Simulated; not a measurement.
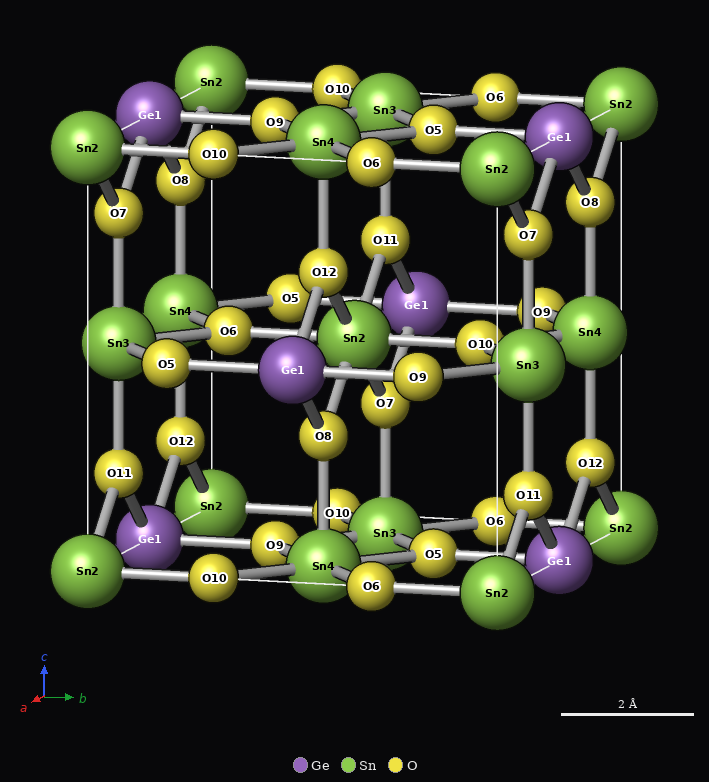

*The input geometry (ball-and-stick view of the cell 2 times as large as that of the calculation, set on its symmetry axes, seen slightly off an axis; atoms are numbered from 1 in the order of the input). An atom can appear more than once, as a periodic image.*

Near neighbours in the periodic cell (some may lie outside the picture): Ge has 6 O at 2.01 to 2.02 Å; Sn has 6 O at 2.01 to 2.02 Å; O has 1 Ge at 2.01 to 2.02 Å and 2 Sn at 2.01 to 2.02 Å; O has 3 Sn at 2.01 to 2.02 Å.

# Geometry relaxation of Sn₃GeO₈ (part 1 of 2)

- system: Sn₃GeO₈ (Immm, 12 atoms in the cell)
- method: DFT PBEsol, scalar-relativistic, plane waves, PAW, no spin polarisation

The structure was built on a prototype by a generator; it need not be a known phase. Figures and captions count atoms from 1; the log counts them from 0 in places.

The input
```yaml
crystal:
  lattice:
    - [0.0, 4.64024667, -3.12075686]
    - [0.0, -4.64024667, -3.12075686]
    - [-4.64024667, 0.0, 3.12075686]
  atoms:
    - { symbol: Ge, position: [0.5, 0.5, 0.0] }
    - { symbol: Sn, position: [0.0, 0.0, 0.0] }
    - { symbol: Sn, position: [0.25, 0.75, 0.5] }
    - { symbol: Sn, position: [0.75, 0.25, 0.5] }
    - { symbol: O, position: [0.5, 0.1929, 0.6929] }
    - { symbol: O, position: [0.0, 0.6929, 0.6929] }
    - { symbol: O, position: [0.5571, 0.75, 0.8071] }
    - { symbol: O, position: [0.0571, 0.25, 0.8071] }
    - { symbol: O, position: [0.5, 0.8071, 0.3071] }
    - { symbol: O, position: [0.0, 0.3071, 0.3071] }
    - { symbol: O, position: [0.9429, 0.75, 0.1929] }
    - { symbol: O, position: [0.4429, 0.25, 0.1929] }
basis:
  ecutwfc: 420
kpoints:
  mp_grid: { grid: [4, 4, 4] }
hamiltonian:
  xc: pbesol
scf:
  occupations: { method: gaussian, width: 0.1 }
output:
  forces: true
  stress: true
  eigenvalues: true
relax:
  adjacent_minimum: "off"
  f_tol: 0.05
  max_steps: 80
  cell: { stress_tol: 0.5 }
```

Launch command:
```bash
dft run input.yaml --threads 4 --pin off --max-ram 10240MiB --backend cpu --events-out ev --progress --plain --runs-dir out
```

Output
```
Engine: dft, aarch64-unknown-linux-gnu
Pseudopotentials: kind: paw
Pseudopotential: Ge, paw, valence charge 14, recommended cutoff 420 eV (normal), Ge.paw
Pseudopotential: Sn, paw, valence charge 14, recommended cutoff 420 eV (normal), Sn.paw
Pseudopotential: O, paw, valence charge 6, recommended cutoff 420 eV (normal), O.paw
Functional definition: PBEsol
  exchange = pbesol_x
  correlation = pbesol_c
Crystal: 12 atoms, lattice volume = 134.392 Å³
Basis set: ecut = 420 eV, 2627 PW (Γ), exchange–correlation on 80×80×80 points (8 copies of the dense FFT grid, shifted against one another)
Bands: 64, of which v1, the nominal top of the filled ones, is band 52 counted from 1 (51 counted from 0)
Symmetry: 8 space group operations
Space group: Immm (ITA 71), of the structure as read, at distance tolerance 5.1e-5 Å
k-points: 18 of 64
Non-local potential: Ge, projectors of the file, l = 0: 2, l = 1: 2, l = 2: 3, l = 3: 1
Non-local potential: Sn, projectors of the file, l = 0: 2, l = 1: 2, l = 2: 2, l = 3: 2
Non-local potential: O, projectors of the file, l = 0: 2, l = 1: 2, l = 2: 1
PAW form: soft (Blöchl's): semilocal exchange-correlation on the pseudo side does not see the compensation charge
PAW frozen core: Ge, regenerated for the run's functional, and the local potential with it (the file was generated under x = pbe(κ = 0.804, μ = 0.2195149727645171), c = pbe(β = 0.06672455060314922))
PAW frozen core: Sn, regenerated for the run's functional, and the local potential with it (the file was generated under x = pbe(κ = 0.804, μ = 0.2195149727645171), c = pbe(β = 0.06672455060314922))
PAW frozen core: O, regenerated for the run's functional, and the local potential with it (the file was generated under x = pbe(κ = 0.804, μ = 0.2195149727645171), c = pbe(β = 0.06672455060314922))
PAW one-centre angular grid: Ge, 590 points (default); XC on 64 Gauss nodes
PAW one-centre angular grid: Sn, 590 points (default); XC on 64 Gauss nodes
PAW one-centre angular grid: O, 110 points (default); XC on 64 Gauss nodes
Initial density: superposition of atomic densities (neutral atoms: chi_scale 0, normalization atom), corrected by the library's trained network
Initial wavefunctions: pseudopotential atomic-orbital guess
Functional: x = pbesol(κ = 0.804, μ = 0.12345679012345678), c = pbesol(β = 0.046)
SCF iter   1: F=—  HF=-26588.874103 eV  |F-HF|=—  |Δ(HF+E_count)|=         —  Δρ=1.60e-2  dr2=2.65e-1  ethr=1.77e-3  ⟨swp⟩=5.8  Hψ=4858  notcnv=0  defer=36
preconditioner: auto → Resta (q_TF=auto, 2.614 Å⁻¹)  ε∞=3.6  [insulator: Δε(μ)=0.917 eV  Ē_g=20.179 eV  σ=0.100 eV  W_gap=1.00  n_scr=42 (ndim 8)  ℏωp=32.7 eV  f_vac=0.020  D(μ)=0.00/eV (n_scr^D=0)  ε∞_Penn≈3.6]
SCF iter   2: F=—  HF=-26588.797481 eV  |F-HF|=—  |Δ(HF+E_count)|=   7.66e-2  Δρ=2.58e-3  dr2=4.87e-3  ethr=2.55e-4  ⟨swp⟩=2.0  Hψ=1808  notcnv=0  defer=101
SCF iter   3: F=—  HF=-26588.796810 eV  |F-HF|=—  |Δ(HF+E_count)|=   6.71e-4  Δρ=1.23e-3  dr2=1.30e-3  ethr=4.69e-6  ⟨swp⟩=2.1  Hψ=1710  notcnv=0  defer=101
SCF iter   4: F=—  HF=-26588.796841 eV  |F-HF|=—  |Δ(HF+E_count)|=   3.14e-5  Δρ=3.55e-4  dr2=1.45e-4  ethr=1.25e-6  ⟨swp⟩=2.9  Hψ=2058  notcnv=0  defer=101
SCF iter   5: F=—  HF=-26588.796851 eV  |F-HF|=—  |Δ(HF+E_count)|=   9.68e-6  Δρ=1.30e-4  dr2=2.14e-5  ethr=1.39e-7  ⟨swp⟩=2.0  Hψ=1987  notcnv=0  defer=101
SCF iter   6: F=—  HF=-26588.796900 eV  |F-HF|=—  |Δ(HF+E_count)|=   4.92e-5  Δρ=5.40e-5  dr2=2.99e-6  ethr=2.06e-8  ⟨swp⟩=2.0  Hψ=1984  notcnv=0  defer=101
SCF iter   7: F=—  HF=-26588.796901 eV  |F-HF|=—  |Δ(HF+E_count)|=   1.03e-6  Δρ=2.10e-5  dr2=5.07e-7  ethr=2.87e-9  ⟨swp⟩=2.0  Hψ=1987  notcnv=0  defer=101
SCF iter   8: F=-26588.796901 eV  HF=-26588.796901 eV  |F-HF|=1.69e-8  |Δ(HF+E_count)|=   1.22e-7  Δρ=6.44e-6  dr2=4.40e-8  ethr=9.62e-11  ⟨swp⟩=13.1  Hψ=5767  notcnv=0
SCF 1 converged in 8 iterations: F = -26588.796901 eV  dr2 = 4.40e-8
  greatest PAW one-centre occupation: 0.999 electrons in one spin orbital (limit 2), on the Ge atom at site 0 (counted from 0), in its partial waves of l = 2
relax step   1: F+E_penalty+E_count = -26588.79690120 eV  Δ(F+E_penalty+E_count) = +0.000e0 eV  max|allowed force component| = 1.845e0 eV/Å  Δτ_max = 0.0000 Å  P = +8.109 GPa  Ω = 134.392 Å³  (8 SCF iters, dr2 threshold 1.00e-7 eV, accepted)
Crystal: 12 atoms, lattice volume = 138.552 Å³
Basis set: ecut = 420 eV, 2747 PW (Γ), exchange–correlation on 80×80×80 points (8 copies of the dense FFT grid, shifted against one another)
Initial density: handed on by an earlier stage of this run
Initial wavefunctions: those handed on with the density
iter 1 solved again at ethr=1.00e-4 eV; its pass at ethr=3.10e-3 eV (dr2=1.04e-1 eV) is discarded
SCF iter   1: F=—  HF=-26589.448309 eV  |F-HF|=—  |Δ(HF+E_count)|=         —  Δρ=1.18e-2  dr2=1.03e-1  ethr=1.00e-4  ⟨swp⟩=2.8  Hψ=5454  notcnv=0
preconditioner: auto → Resta (q_TF=auto, 2.601 Å⁻¹)  ε∞=3.6  [insulator: Δε(μ)=0.796 eV  Ē_g=19.946 eV  σ=0.100 eV  W_gap=1.00  n_scr=42 (ndim 8)  ℏωp=32.2 eV  f_vac=0.029  D(μ)=0.00/eV (n_scr^D=0)  ε∞_Penn≈3.6]
SCF iter   2: F=—  HF=-26589.425555 eV  |F-HF|=—  |Δ(HF+E_count)|=   2.28e-2  Δρ=5.42e-3  dr2=1.69e-2  ethr=9.95e-5  ⟨swp⟩=2.1  Hψ=1638  notcnv=0
SCF iter   3: F=—  HF=-26589.423114 eV  |F-HF|=—  |Δ(HF+E_count)|=   2.44e-3  Δρ=1.94e-3  dr2=3.31e-3  ethr=1.63e-5  ⟨swp⟩=2.0  Hψ=1526  notcnv=0
SCF iter   4: F=—  HF=-26589.422642 eV  |F-HF|=—  |Δ(HF+E_count)|=   4.72e-4  Δρ=5.57e-4  dr2=3.57e-4  ethr=3.18e-6  ⟨swp⟩=2.0  Hψ=1538  notcnv=0
SCF iter   5: F=—  HF=-26589.422658 eV  |F-HF|=—  |Δ(HF+E_count)|=   1.53e-5  Δρ=2.35e-4  dr2=6.61e-5  ethr=3.43e-7  ⟨swp⟩=2.0  Hψ=1621  notcnv=0
SCF iter   6: F=—  HF=-26589.422659 eV  |F-HF|=—  |Δ(HF+E_count)|=   1.79e-6  Δρ=7.47e-5  dr2=5.44e-6  ethr=6.35e-8  ⟨swp⟩=2.1  Hψ=1581  notcnv=0
SCF iter   7: F=—  HF=-26589.422662 eV  |F-HF|=—  |Δ(HF+E_count)|=   2.96e-6  Δρ=3.52e-5  dr2=1.39e-6  ethr=1.15e-9  ⟨swp⟩=10.1  Hψ=5433  notcnv=0
SCF iter   8: F=-26589.422662 eV  HF=-26589.422662 eV  |F-HF|=1.31e-8  |Δ(HF+E_count)|=   1.08e-8  Δρ=1.09e-5  dr2=1.20e-7  ethr=1.15e-9  ⟨swp⟩=6.0  Hψ=4267  notcnv=0
SCF 2 converged in 8 iterations: F = -26589.422662 eV  dr2 = 1.20e-7
relax step   2: F+E_penalty+E_count = -26589.42266244 eV  Δ(F+E_penalty+E_count) = -6.258e-1 eV  max|allowed force component| = 6.537e-1 eV/Å  Δτ_max = 0.0675 Å  P = -1.168 GPa  Ω = 138.552 Å³  energy of the carried Pulay correction = -2.306e-2 eV  (8 SCF iters, dr2 threshold 1.20e-6 eV, accepted)
Crystal: 12 atoms, lattice volume = 137.373 Å³
Basis set: ecut = 420 eV, 2727 PW (Γ), exchange–correlation on 80×80×80 points (8 copies of the dense FFT grid, shifted against one another)
iter 1 solved again at ethr=2.19e-5 eV; its pass at ethr=3.10e-3 eV (dr2=2.28e-2 eV) is discarded
SCF iter   1: F=—  HF=-26589.503705 eV  |F-HF|=—  |Δ(HF+E_count)|=         —  Δρ=6.14e-3  dr2=2.40e-2  ethr=2.19e-5  ⟨swp⟩=2.6  Hψ=5286  notcnv=0  defer=1
preconditioner: auto → Resta (q_TF=auto, 2.605 Å⁻¹)  ε∞=3.6  [insulator: Δε(μ)=0.934 eV  Ē_g=20.048 eV  σ=0.100 eV  W_gap=1.00  n_scr=42 (ndim 8)  ℏωp=32.3 eV  f_vac=0.018  D(μ)=0.00/eV (n_scr^D=0)  ε∞_Penn≈3.6]
SCF iter   2: F=—  HF=-26589.499525 eV  |F-HF|=—  |Δ(HF+E_count)|=   4.18e-3  Δρ=2.98e-3  dr2=4.40e-3  ethr=2.19e-5  ⟨swp⟩=2.0  Hψ=1503  notcnv=0  defer=1
SCF iter   3: F=—  HF=-26589.499122 eV  |F-HF|=—  |Δ(HF+E_count)|=   4.03e-4  Δρ=1.15e-3  dr2=1.08e-3  ethr=4.23e-6  ⟨swp⟩=2.0  Hψ=1539  notcnv=0  defer=1
SCF iter   4: F=—  HF=-26589.498989 eV  |F-HF|=—  |Δ(HF+E_count)|=   1.34e-4  Δρ=2.65e-4  dr2=6.59e-5  ethr=1.04e-6  ⟨swp⟩=2.0  Hψ=1519  notcnv=0  defer=1
SCF iter   5: F=—  HF=-26589.498984 eV  |F-HF|=—  |Δ(HF+E_count)|=   4.92e-6  Δρ=9.83e-5  dr2=8.51e-6  ethr=6.34e-8  ⟨swp⟩=2.0  Hψ=1573  notcnv=0  defer=1
SCF iter   6: F=-26589.498985 eV  HF=-26589.498985 eV  |F-HF|=1.46e-7  |Δ(HF+E_count)|=   1.29e-6  Δρ=2.79e-5  dr2=8.29e-7  ethr=1.15e-9  ⟨swp⟩=9.9  Hψ=5510  notcnv=0
SCF 3 converged in 6 iterations: F = -26589.498985 eV  dr2 = 8.29e-7
relax step   3: F+E_penalty+E_count = -26589.49898501 eV  Δ(F+E_penalty+E_count) = -7.632e-2 eV  max|allowed force component| = 1.606e-1 eV/Å  Δτ_max = 0.0454 Å  P = +0.257 GPa  Ω = 137.373 Å³  energy of the carried Pulay correction = -1.660e-2 eV  (6 SCF iters, dr2 threshold 1.20e-6 eV, accepted)
Crystal: 12 atoms, lattice volume = 137.593 Å³
Basis set: ecut = 420 eV, 2731 PW (Γ), exchange–correlation on 80×80×80 points (8 copies of the dense FFT grid, shifted against one another)
iter 1 solved again at ethr=8.35e-7 eV; its pass at ethr=3.10e-3 eV (dr2=8.69e-4 eV) is discarded
SCF iter   1: F=—  HF=-26589.504968 eV  |F-HF|=—  |Δ(HF+E_count)|=         —  Δρ=1.29e-3  dr2=8.96e-4  ethr=8.35e-7  ⟨swp⟩=3.1  Hψ=5193  notcnv=0
preconditioner: auto → Resta (q_TF=auto, 2.604 Å⁻¹)  ε∞=3.6  [insulator: Δε(μ)=0.926 eV  Ē_g=20.038 eV  σ=0.100 eV  W_gap=1.00  n_scr=42 (ndim 8)  ℏωp=32.3 eV  f_vac=0.021  D(μ)=0.00/eV (n_scr^D=0)  ε∞_Penn≈3.6]
SCF iter   2: F=—  HF=-26589.504833 eV  |F-HF|=—  |Δ(HF+E_count)|=   1.36e-4  Δρ=6.44e-4  dr2=2.31e-4  ethr=8.35e-7  ⟨swp⟩=2.1  Hψ=1452  notcnv=0
SCF iter   3: F=—  HF=-26589.504803 eV  |F-HF|=—  |Δ(HF+E_count)|=   2.92e-5  Δρ=2.97e-4  dr2=8.58e-5  ethr=2.23e-7  ⟨swp⟩=2.0  Hψ=1565  notcnv=0
SCF iter   4: F=—  HF=-26589.504787 eV  |F-HF|=—  |Δ(HF+E_count)|=   1.66e-5  Δρ=5.05e-5  dr2=2.10e-6  ethr=8.25e-8  ⟨swp⟩=2.0  Hψ=1529  notcnv=0
SCF iter   5: F=-26589.504787 eV  HF=-26589.504787 eV  |F-HF|=2.01e-7  |Δ(HF+E_count)|=   2.99e-7  Δρ=2.15e-5  dr2=3.94e-7  ethr=1.15e-9  ⟨swp⟩=9.7  Hψ=5279  notcnv=0
SCF 4 converged in 5 iterations: F = -26589.504787 eV  dr2 = 3.94e-7
relax step   4: F+E_penalty+E_count = -26589.50478703 eV  Δ(F+E_penalty+E_count) = -5.802e-3 eV  max|allowed force component| = 1.230e-1 eV/Å  Δτ_max = 0.0072 Å  P = +0.017 GPa  Ω = 137.593 Å³  energy of the carried Pulay correction = -1.781e-2 eV  (5 SCF iters, dr2 threshold 1.20e-6 eV, accepted)
Crystal: 12 atoms, lattice volume = 137.649 Å³
iter 1 solved again at ethr=1.41e-7 eV; its pass at ethr=3.10e-3 eV (dr2=1.46e-4 eV) is discarded
SCF iter   1: F=—  HF=-26589.505367 eV  |F-HF|=—  |Δ(HF+E_count)|=         —  Δρ=4.69e-4  dr2=1.52e-4  ethr=1.41e-7  ⟨swp⟩=2.6  Hψ=4317  notcnv=0
preconditioner: auto → Resta (q_TF=auto, 2.604 Å⁻¹)  ε∞=3.6  [insulator: Δε(μ)=0.925 eV  Ē_g=20.035 eV  σ=0.100 eV  W_gap=1.00  n_scr=42 (ndim 8)  ℏωp=32.3 eV  f_vac=0.021  D(μ)=0.00/eV (n_scr^D=0)  ε∞_Penn≈3.6]
SCF iter   2: F=—  HF=-26589.505354 eV  |F-HF|=—  |Δ(HF+E_count)|=   1.26e-5  Δρ=2.19e-4  dr2=2.87e-5  ethr=1.41e-7  ⟨swp⟩=2.0  Hψ=1927  notcnv=0
SCF iter   3: F=—  HF=-26589.505349 eV  |F-HF|=—  |Δ(HF+E_count)|=   4.68e-6  Δρ=8.63e-5  dr2=6.10e-6  ethr=2.76e-8  ⟨swp⟩=2.0  Hψ=1980  notcnv=0
SCF iter   4: F=-26589.505348 eV  HF=-26589.505348 eV  |F-HF|=2.07e-7  |Δ(HF+E_count)|=   9.95e-7  Δρ=2.03e-5  dr2=5.17e-7  ethr=9.09e-10  ⟨swp⟩=8.2  Hψ=5908  notcnv=0
SCF 5 converged in 4 iterations: F = -26589.505348 eV  dr2 = 5.17e-7
relax step   5: F+E_penalty+E_count = -26589.50534829 eV  Δ(F+E_penalty+E_count) = -5.613e-4 eV  max|allowed force component| = 3.526e-2 eV/Å  Δτ_max = 0.0038 Å  P = -0.055 GPa  Ω = 137.649 Å³  energy of the carried Pulay correction = -1.811e-2 eV  (4 SCF iters, dr2 threshold 9.45e-7 eV, accepted)
Initial wavefunctions: pseudopotential atomic-orbital guess (no wavefunctions were taken with the density)
iter 1 solved again at ethr=6.56e-8 eV; its pass at ethr=3.10e-3 eV (dr2=6.83e-5 eV) is discarded
SCF iter   1: F=—  HF=-26589.523851 eV  |F-HF|=—  |Δ(HF+E_count)|=         —  Δρ=4.78e-4  dr2=1.69e-5  ethr=6.56e-8  ⟨swp⟩=3.3  Hψ=7787  notcnv=0
preconditioner: auto → Resta (q_TF=auto, 2.604 Å⁻¹)  ε∞=3.6  [insulator: Δε(μ)=0.928 eV  Ē_g=20.035 eV  σ=0.100 eV  W_gap=1.00  n_scr=42 (ndim 8)  ℏωp=32.3 eV  f_vac=0.021  D(μ)=0.00/eV (n_scr^D=0)  ε∞_Penn≈3.6]
SCF iter   2: F=—  HF=-26589.524782 eV  |F-HF|=—  |Δ(HF+E_count)|=   9.31e-4  Δρ=2.39e-4  dr2=4.50e-6  ethr=1.62e-8  ⟨swp⟩=2.0  Hψ=1559  notcnv=0
SCF iter   3: F=—  HF=-26589.525074 eV  |F-HF|=—  |Δ(HF+E_count)|=   2.92e-4  Δρ=6.17e-5  dr2=4.22e-7  ethr=4.32e-9  ⟨swp⟩=2.0  Hψ=1512  notcnv=0
SCF iter   4: F=—  HF=-26589.525092 eV  |F-HF|=—  |Δ(HF+E_count)|=   1.78e-5  Δρ=4.49e-6  dr2=1.56e-8  ethr=4.06e-10  ⟨swp⟩=2.0  Hψ=2088  notcnv=0
SCF iter   5: F=-26589.525092 eV  HF=-26589.525092 eV  |F-HF|=1.48e-8  |Δ(HF+E_count)|=   1.73e-8  Δρ=2.20e-6  dr2=3.06e-9  ethr=1.15e-11  ⟨swp⟩=7.9  Hψ=4323  notcnv=0
SCF 6 converged in 5 iterations: F = -26589.525092 eV  dr2 = 3.06e-9
relax step   6: F+E_penalty+E_count = -26589.52509176 eV  Δ(F+E_penalty+E_count) = -1.974e-2 eV  max|allowed force component| = 3.549e-2 eV/Å  Δτ_max = 0.0000 Å  P = +0.175 GPa  Ω = 137.649 Å³  stress off target by 2.40e-1 GPa  SCF on the basis re-selected at this cell (its energy is not comparable with the rows above)  (5 SCF iters)
```

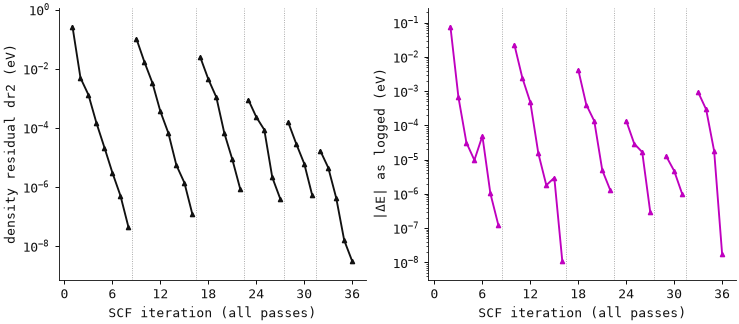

*Convergence of the self-consistent field: density residual dr2 and size of the energy change against the SCF iteration. The dotted lines part the SCF passes of the relaxation: geometry steps, rejected trials and re-solves on a re-selected basis.*

The 6 passes take 4 to 8 iterations each, 36 in all.

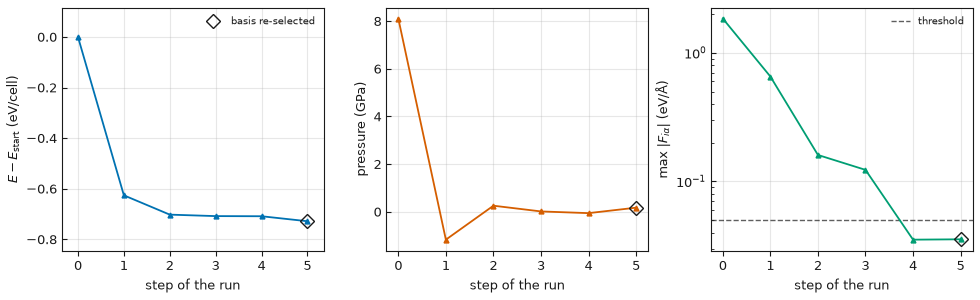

*Progress of the relaxation, step by step (the first geometry is step 0 here and step 1 in the log).*

Timing: a run of the PBEsol cell relaxation behind this (12 atoms in its input) took 34 s on 4 threads of Arm Neoverse N1, with a peak memory of 0.61 GiB. The host was shared, and the program was a development build.
